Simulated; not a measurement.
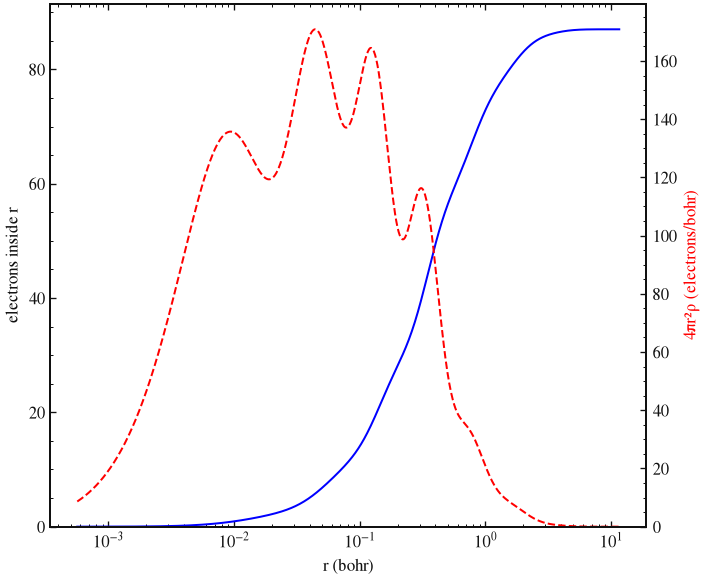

Ac²⁺ (Z = 89, 87 electrons); electrons: [Rn] 7s1. All numbers are computed, not measured: Dirac Kohn-Sham, BLYP, spin-unpolarised, spherical densities, finite nucleus (the in-house radial solver).

The plot shows the number of electrons inside radius r (solid) and the radial density 4πr²ρ (dashed).

Read the plot.

Answer. The count levels off at 87 electrons. Half of them lie within 0.341 bohr, 90 % within 1.37 bohr and 99 % within 3.28 bohr. The radial density has minima at 0.0190, 0.0781 and 0.219 bohr, where the count stands at 2.1, 11.0 and 30.1; these part the shells that the density resolves.

Time and hardware: the run behind this took 0.16 s on one thread (processor not recorded).
